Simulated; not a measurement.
## GeSi₃: single-point calculation

GeSi₃ (R3m, 4 atoms in the cell), computed with DFT, r2SCAN, plane waves, PAW, no spin polarisation.

The structure was built on a prototype by a generator. The run did not end well. The geometry comes from this level: r2SCAN.

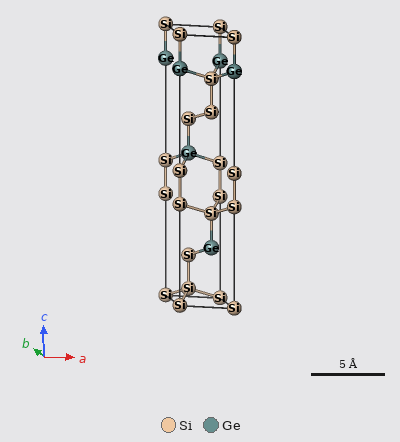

Figure 1. The structure as given in the input (ball-and-stick view of the cell 3 times as large as that of the calculation, set on its symmetry axes, seen slightly off an axis). Near neighbours in the crystal (not all of them lie inside the picture): Si has 1 Ge at 2.40 Å and 3 Si at 2.37 Å; Si has 3 Ge at 2.39 Å and 1 Si at 2.35 Å; Si has 4 Si at 2.35 to 2.37 Å; Ge has 4 Si at 2.39 to 2.40 Å.

Outcome

```csv
quantity,value
outcome,not converged
space group (tolerance 0.01 Å),R3m (160)
hardware,"4 threads of Arm Neoverse V1, 112 GiB of memory available, shared host"
wall time,3.8 s (CPU time 14 s)
peak memory,0.46 GiB
```

Some settings of this run were drawn to be unusual or wrong. The run did not converge: “did not converge after 5 iterations: dr2 = 5.30e-6 (threshold 1.00e-7), under the density mixer `msr1`, which `scf.mixing.algorithm: auto` chose by the deck's other keys (type `scf.mixing.algorithm: msr1` to keep it) …” Its last values are not results.

Input
```yaml
crystal:
  lattice:
    - [1.9426527489, 1.1215910875, 6.3409676215]
    - [-1.9426527489, 1.1215910875, 6.3409676215]
    - [0.0, -2.243182175, 6.3409676214]
  atoms:
    - { symbol: Si, position: [1.0013363433, 0.0013363433, 0.0013363433] }
    - { symbol: Si, position: [0.4987055952, 0.4987055952, 0.4987055952] }
    - { symbol: Si, position: [0.3750071689, 0.3750071689, 0.3750071689] }
    - { symbol: Ge, position: [0.8749508926, 0.8749508926, 0.8749508926] }
kpoints:
  mp_grid: { grid: [6, 6, 6] }
hamiltonian:
  xc: r2scan
scf:
  occupations: { method: fixed }
  n_extra_bands: 5
  max_iter: 5
output:
  forces: true
  stress: true
  eigenvalues: true
```

Command:
```bash
dft run input.yaml --threads 4 --pin off --max-ram 3686MiB --backend cpu --events-out ev --progress --plain --runs-dir out
```

What the program printed
```
basis.fft_grid_basis auto: the FFT boxes are laid along the combinations [[1, 0, -1], [0, 1, -1], [0, 0, 1]] of the cell's own vectors, 3.885, 3.885 and 6.726 Å long. The dense box has 30×30×50 points. Along the cell's own vectors, as sized, it would have 50×50×50, 2.78 times as many. Of the 6 symmetry operations that the crystal satisfies within crystal.symmetry.tolerance (time reversal apart; of a slab, those that keep its plane) the dense box along the cell's own vectors carries 6, and the one as laid loses 4 of those. basis.fft_grid_basis: typed keeps the cell's own vectors: state it where this run's energies or levels are differenced outside the engine with another run's, or held beside a run that keeps those vectors.
scf.n_extra_bands = 5 over 13 filled bands (N_el = 26.0): the run solves 18 bands
Engine: dft, aarch64-unknown-linux-gnu
Pseudopotentials: kind: paw
Pseudopotential: Si, paw, valence charge 4, recommended cutoff 500 eV (meta_gga), Si.paw
Pseudopotential: Ge, paw, valence charge 14, recommended cutoff 500 eV (meta_gga), Ge.paw
Functional definition: r2SCAN
  parameter k0 = 0.174
  parameter k1 = 0.065
  parameter a1 = 4.9479
  exchange = r2scan_x(k0 = k0, k1 = k1, a1 = a1)
  correlation = r2scan_c
Crystal: 4 atoms, lattice volume = 82.897 Å³
Basis set: ecut = 500 eV, 2123 PW (Γ), FFT grids on a1−a3, a2−a3, a3, exchange–correlation on 120×120×200 points (64 copies of the dense FFT grid, shifted against one another)
Bands: 18, of which v1, the nominal top of the filled ones, is band 13 counted from 1 (12 counted from 0)
Symmetry: 6 space group operations
Space group: R3m (ITA 160), of the structure as read, at distance tolerance 4.4e-5 Å
k-points: 32 of 216 (time reversal used)
Non-local potential: Si, projectors of the file, l = 0: 2, l = 1: 2, l = 2: 2
Non-local potential: Ge, projectors of the file, l = 0: 2, l = 1: 2, l = 2: 3, l = 3: 1
PAW form: soft (Blöchl's): semilocal exchange-correlation on the pseudo side does not see the compensation charge
PAW frozen core: Si, regenerated for the run's functional (the file was generated under x = pbe(κ = 0.804, μ = 0.2195149727645171), c = pbe(β = 0.06672455060314922))
PAW frozen core: Ge, regenerated for the run's functional (the file was generated under x = pbe(κ = 0.804, μ = 0.2195149727645171), c = pbe(β = 0.06672455060314922))
PAW one-centre angular grid: Si, 302 points (default); XC on 160 Gauss nodes
PAW one-centre angular grid: Ge, 590 points (default); XC on 160 Gauss nodes
Initial density: superposition of atomic densities (neutral atoms: chi_scale 0, normalization atom), corrected by the library's trained network
Initial wavefunctions: pseudopotential atomic-orbital guess
Functional: x = r2scan, c = r2scan; τ floored in thin density (d = 2e-4 eV/Å³)
SCF iter   1: F=—  HF=-6220.025421 eV  |F-HF|=—  |Δ(HF+E_count)|=         —  Δρ=4.57e-3  dr2=1.76e-2  dr2_τ=2.01e-2  ethr=1.77e-3  ⟨swp⟩=4.2  Hψ=2688  notcnv=0  defer=85
preconditioner: auto → none  [insulator: Δε(μ)=0.776 eV  Ē_g=8.897 eV  n_scr=16 (ndim 8)  ℏωp=16.3 eV  f_vac=0.000  ε∞_Penn≈4.4]
SCF iter   2: F=—  HF=-6220.049833 eV  |F-HF|=—  |Δ(HF+E_count)|=   2.44e-2  Δρ=1.95e-3  dr2=3.94e-3  dr2_τ=3.77e-5  ethr=6.77e-5  ⟨swp⟩=2.9  Hψ=1359  notcnv=0  defer=95
SCF iter   3: F=—  HF=-6220.048947 eV  |F-HF|=—  |Δ(HF+E_count)|=   8.86e-4  Δρ=1.15e-3  dr2=8.69e-4  dr2_τ=4.70e-6  ethr=1.51e-5  ⟨swp⟩=6.5  Hψ=4108  notcnv=0
SCF iter   4: F=—  HF=-6220.049067 eV  |F-HF|=—  |Δ(HF+E_count)|=   1.20e-4  Δρ=5.30e-4  dr2=5.97e-4  dr2_τ=3.69e-6  ethr=3.34e-6  ⟨swp⟩=4.6  Hψ=3231  notcnv=0
SCF iter   5: F=—  HF=-6220.048945 eV  |F-HF|=—  |Δ(HF+E_count)|=   1.22e-4  Δρ=9.36e-5  dr2=5.30e-6  dr2_τ=9.85e-8  ethr=2.30e-6  ⟨swp⟩=4.2  Hψ=3082  notcnv=0
```

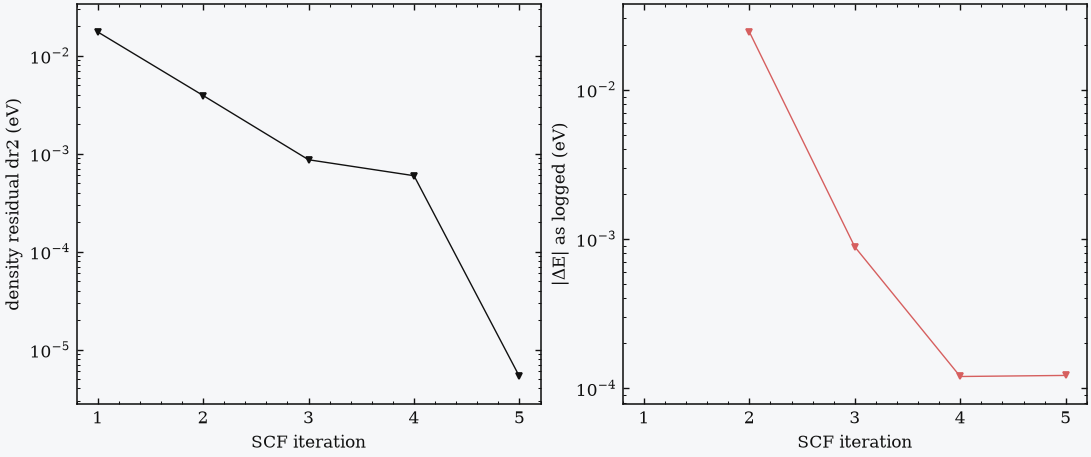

Figure 2. Convergence of the self-consistent field: density residual dr2 and size of the energy change against the SCF iteration. The residual wanders between about 5 × 10⁻⁶ and 0.02 in the later steps with no lasting fall.

```
Error: did not converge after 5 iterations: dr2 = 5.30e-6 (threshold 1.00e-7), under the density mixer `msr1`, which `scf.mixing.algorithm: auto` chose by the deck's other keys (type `scf.mixing.algorithm: msr1` to keep it); at k-index 0, counted from 0 in this SCF's own list of k-points, the highest band that the last eigensolve's fill by count filled, 6.758823 eV, and the lowest that it left empty, 8.208960 eV, lay 1.450e0 eV apart, the closest at any k-point: where those lie closer than the levels still move from one iteration to the next, and no symmetry of the run holds them equal, such a fill need not settle, and opposed starting moments at zero total moment, or else a narrow smearing, may settle it (`scf.occupations.method`, Limitations, in the input reference); raise `scf.max_iter`, which need not help a stalled SCF, or adjust the mixing (`scf.mixing`) or, under a smearing, its width (`scf.occupations.width`, in either direction: another width is another result); this SCF holds its density and magnetisation to the symmetry operations that it keeps, and cannot end on a state that breaks one of them: if the state sought breaks one, re-run with `crystal.symmetry.detect: false`, without `crystal.symmetry.time_reversal: true`, on a non-collinear deck whose state breaks time reversal, with `crystal.symmetry.time_reversal: false` beside it (there exact exchange or a DFT+U term alone can polarise the run; a magnetic state wants starting moments), where the deck allows it (that run may end on another state, and need not converge either); this run sums exchange and correlation on more points than the dense box has (`basis.xc_grid`), where a deck that converges on the dense box may not converge: try another level (where the key is left out runs that use forces, runs that use the stress, dielectric runs by a finite field, finite-displacement phonons, runs of phonons.displacement_patterns under a GGA or a meta-GGA, phonons by method: dfpt, dielectric runs by the response, runs on support functions, runs on PAW files under a meta-GGA or a hybrid on one, runs at kind: all_electron or under a hybrid on a GGA, runs under a text's formulas of a gradient, and runs on PAW files that evaluate rPW86 or Becke's exchange or LYP's correlation can take a finer level, which can go by the root key accuracy; a number is taken as typed), or, where it is served, `1`, the dense box, on which forces and the stress change with where the atoms sit on the grid; a lower level also moves a field's Born charges, by the response (dielectric, § Limitations, in the input reference) or by a finite field; under a meta-GGA, try another mixer (`scf.mixing.algorithm: anderson` or `broyden`); mind that the stability of the state on which such a run converges can go unchecked at the default of `scf.lower_state_search`; see `basis.xc_grid`, Limitations — the other mixer that `auto` picks from is left to try (`scf.mixing.algorithm: broyden`); it can need more iterations, either can converge an SCF that the other leaves open, and the two can end on different states; the input reference at `scf.mixing.algorithm` says more, and from which start to try it
```
